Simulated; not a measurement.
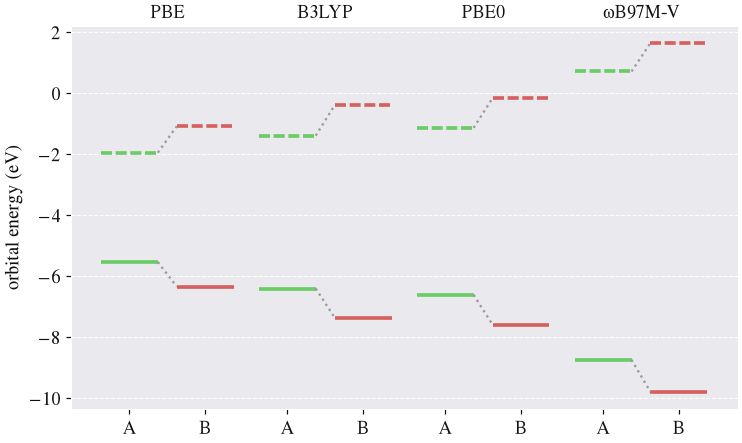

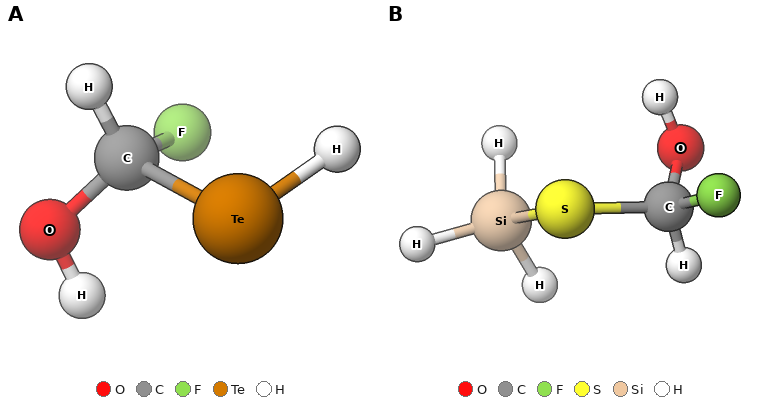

One change: A, CH₃FOTe (SMILES O[C@H](F)[TeH]), becomes B, CH₅FOSSi (SMILES O[C@@H](F)S[SiH3]). TeH on C is replaced by SiH₃S (bound through S). HOMO (solid) and LUMO (dashed) computed in def2-TZVPP at PBE0-D4/def2-TZVP geometries, both minima by their frequencies, gas phase. Empty levels above zero depend strongly on the basis.

**What does the change do to HOMO and LUMO?**

PBE: the HOMO falls by 0.81 eV, the LUMO rises by 0.86 eV, and the separation goes from 3.59 to 5.26 eV. B3LYP: the HOMO falls by 0.95 eV, the LUMO rises by 1.00 eV, and the separation goes from 5.01 to 6.97 eV. PBE0: the HOMO falls by 0.98 eV, the LUMO rises by 0.97 eV, and the separation goes from 5.48 to 7.43 eV. ωB97M-V: the HOMO falls by 1.05 eV, the LUMO rises by 0.93 eV, and the separation goes from 9.46 to 11.44 eV.

**Do the functionals agree on the effect?**

They agree on the direction for both levels; the HOMO shift lies between −1.05 and −0.81 eV and the LUMO shift between 0.86 and 1.00 eV, while the separations themselves differ by up to 6.2 eV between functionals.

Caveats: core potentials past krypton; spin-orbit coupling is left out, and with Te it can shift these values; one conformer of each flexible molecule.
